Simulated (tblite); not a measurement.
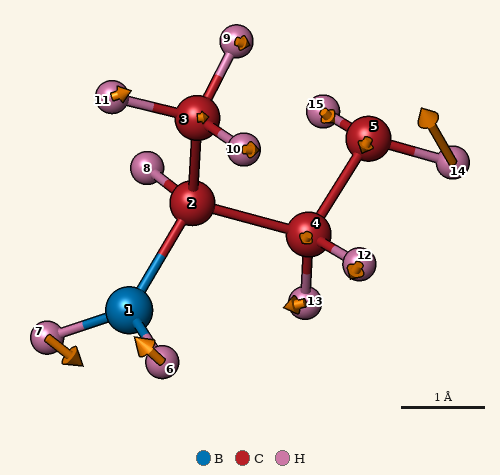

A relaxation of C4H10B (multiplicity 2). The starting structure is drawn; orange arrows show the displacements, at their true length. The two geometries are superimposed by the best rigid fit.

A ball-and-stick model, seen from a free direction.

Level of theory: GFN2-xTB geometry optimisation, gas phase (tblite 0.8.0). 

Which element moves most?

Hydrogen: up to 1.07 Å, against 0.23 Å for carbon.

What happened in the run?

The largest move after the best rigid fit is that of H14, 1.07 Å. By element the largest moves are H 1.07 Å, C 0.23 Å, B 0.03 Å. Among the contacts that change: C4–C5 1.525 → 1.459 Å, C2–C4 1.542 → 1.589 Å, C5–H15 1.116 → 1.074 Å, C3–H10 1.120 → 1.088 Å. Bond angles that change, for instance: C4–C5–H14 110.8° → 121.1°, C4–C5–H15 110.0° → 120.0°, H14–C5–H15 109.1° → 117.8°. Among other motions, groups turn about B1–C2 by about 35°. Over 121 geometry steps the energy falls by 0.467 eV. The run took 0.4 s on 1 thread of Arm Neoverse V2 (shared host).
